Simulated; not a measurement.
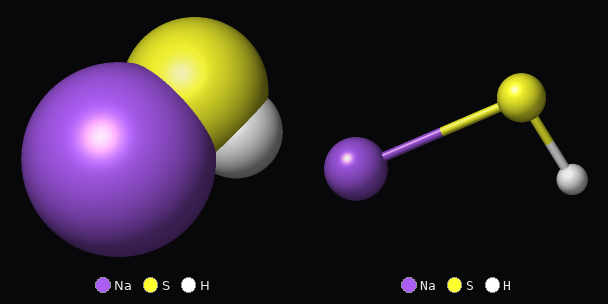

Both panels show the same species.

> Give the formula.

HNaS, 3 atoms: 1 hydrogen, 1 sodium and 1 sulfur.

> Count the bonded pairs by element.

1 Na–S, 1 S–H.

The parts below concern this one geometry. Atoms keep their numbers from picture to picture. The computed structure is the end point of a PBE0-D4/def2-TZVP optimisation.

### Electronic properties

Level of theory: RKS BHLYP-D4/def2-TZVPP.

> Estimate the HOMO–LUMO gap.

4.84 eV.

> What is the HOMO energy (Kohn–Sham orbital)?

−6.21 eV.

### Dipole moment

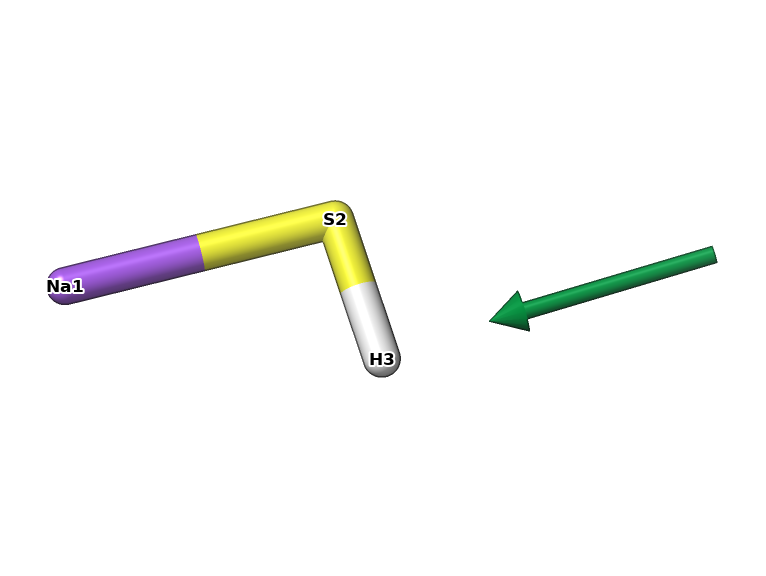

The arrow beside the molecule shows the direction of the dipole moment, from the negative to the positive end (its length means nothing). Properties computed with RKS B3LYP-D4/def2-TZVPP.

> How large is the dipole moment?

7.95 D; it points from the side of S2, H3 to the side of Na1 (the outermost atoms at the two ends).

### Vibrations

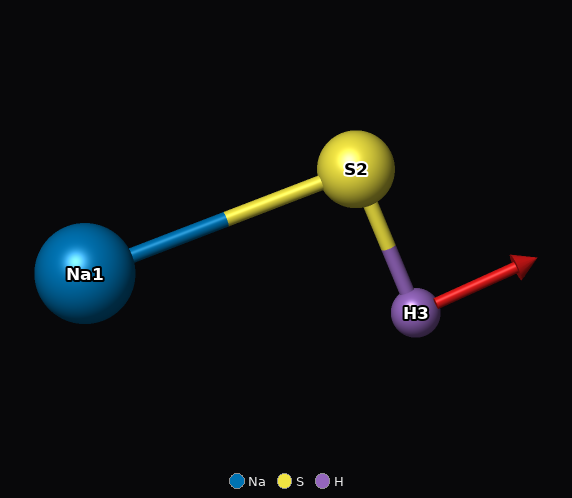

The arrows show one normal mode. Harmonic vibrations computed with RKS PBE0-D4/def2-TZVP at a stationary point of the same level.

> What kind of motion is it?

Mostly H–S–Na bending.

> Estimate its harmonic wavenumber.

389 cm⁻¹; it is mode 2 of 3 counted from the lowest.

Wall-clock times with 3 atoms in the input: BHLYP-D4/def2-TZVPP single point, 0.7 s; B3LYP-D4/def2-TZVPP single point, 0.8 s; PBE0-D4/def2-TZVP relaxation, 3.2 s; PBE0-D4/def2-TZVP vibrational analysis, 5.5 s. They ran on 2 threads (processor not recorded). Each time covers all that its run computed. The program was a development build.
